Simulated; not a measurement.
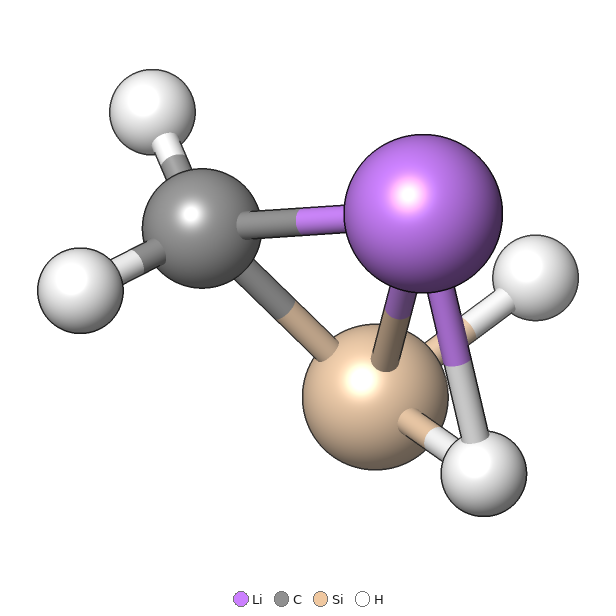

Charge 0, doublet. Computed geometry: PBE0-D4/def2-TZVP optimisation. No frequency run is at hand to confirm it as a minimum. Level of theory: UHF-CCSD(T), frozen core/def2-TZVPP.

> Estimate the T1 diagnostic.

0.018.

> Estimate the ⟨S²⟩ of the determinant.

0.786.

Time and hardware: the CCSD(T)/def2-TZVPP run behind this (7 atoms in its input) took 44 s of wall time on 2 threads of Arm Neoverse V2. The host was shared, and the program was a development build.
